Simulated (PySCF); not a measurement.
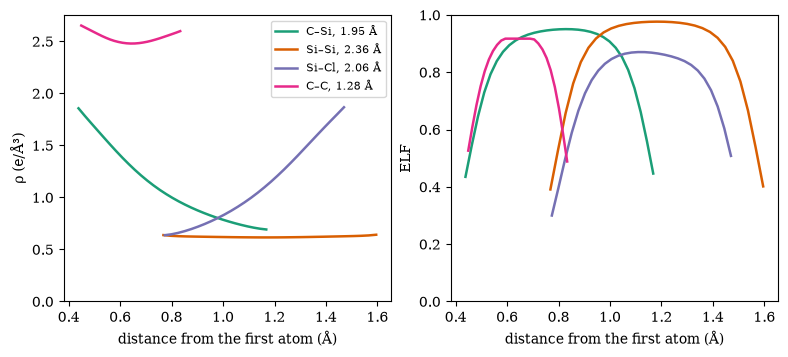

The picture shows: C$_{2}$H$_{8}$ClSi$_{4}$ (doublet). Total electron density and ELF along straight lines between neighbouring atoms. The curves leave out the atomic cores.

Geometry: GFN2-xTB.

Theory: UKS B3LYP, pcH-1 on C Cl H Si, non-relativistic, mean-field spin-orbit, GIAO (PySCF).

```xyz
15

C     3.3358    0.3172   -0.8772
C     2.0770    0.5218   -0.7464
Si    0.8513   -0.5813    0.2879
Si   -0.9996   -1.1738   -1.0793
Si   -2.3194    0.4391    0.0355
Si   -0.5532    0.8540    1.5559
Cl   -0.9834    0.0449    3.4044
H     4.0282   -0.4114   -0.5159
H     1.5728    1.3506   -1.2243
H     1.6951   -1.6100    0.9201
H    -0.8181   -0.9975   -2.5266
H    -1.4737   -2.5610   -0.9800
H    -3.6022    0.0000    0.5963
H    -2.6877    1.6023   -0.7839
H    -0.1274    2.2131    1.9115
```

Question: Compare the contacts.

Answer: C–Si (1.95 Å): ρ is about 0.81 e/Å³ halfway; the ELF peaks at about 0.95 between the atoms: localised, covalent bonding.
Si–Si (2.36 Å): the density is about 0.62 e/Å³ at the midpoint; the ELF peaks at about 1 between the atoms: a covalent bond.
Si–Cl (2.06 Å): ρ is about 0.87 e/Å³ halfway; the ELF peaks at about 0.85 between the atoms: a shared but strongly polarised pair.
C–C (1.28 Å): the density is about 2.5 e/Å³ at the midpoint; the ELF peaks at about 0.90 between the atoms; a multiple bond.

Time and hardware: the PySCF run behind this (15 atoms in its input) took 2.5 min of wall time on one thread of Arm Neoverse V2, with a peak memory of 1.2 GiB. The host was shared with other jobs.
